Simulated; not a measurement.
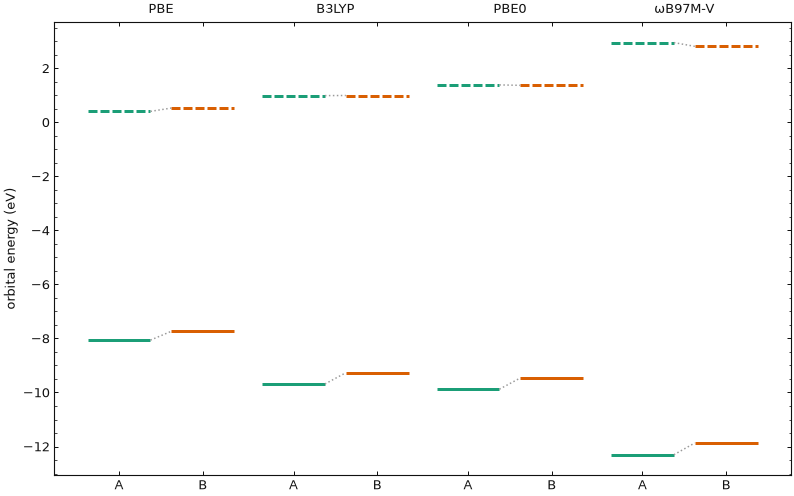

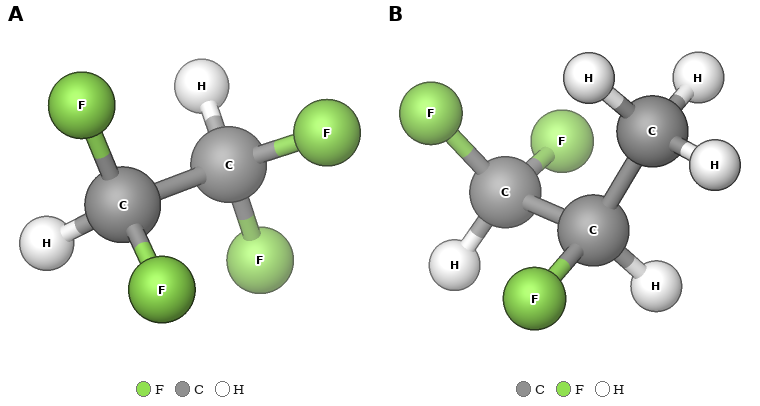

One change: A, C₂H₂F₄ (SMILES FC(F)C(F)F), becomes B, C₃H₅F₃ (SMILES C[C@@H](F)C(F)F). F on C is replaced by CH₃. HOMO (solid) and LUMO (dashed) computed in def2-TZVPP at PBE0-D4/def2-TZVP geometries, both minima by their frequencies, gas phase. Empty levels above zero depend strongly on the basis.

What does the change do to HOMO and LUMO?

Answer. PBE: the HOMO rises by 0.33 eV, the LUMO rises by 0.12 eV, and the separation goes from 8.47 to 8.26 eV. B3LYP: the HOMO rises by 0.42 eV, the LUMO hardly moves, and the separation goes from 10.67 to 10.26 eV. PBE0: the HOMO rises by 0.42 eV, the LUMO falls by 0.02 eV, and the separation goes from 11.26 to 10.83 eV. ωB97M-V: the HOMO rises by 0.44 eV, the LUMO falls by 0.14 eV, and the separation goes from 15.26 to 14.68 eV.

Do the functionals agree on the effect?

Answer. Not on every direction; the HOMO shift lies between 0.33 and 0.44 eV and the LUMO shift between −0.14 and 0.12 eV, while the separations themselves differ by up to 6.8 eV between functionals.

Note: one conformer of each flexible molecule.
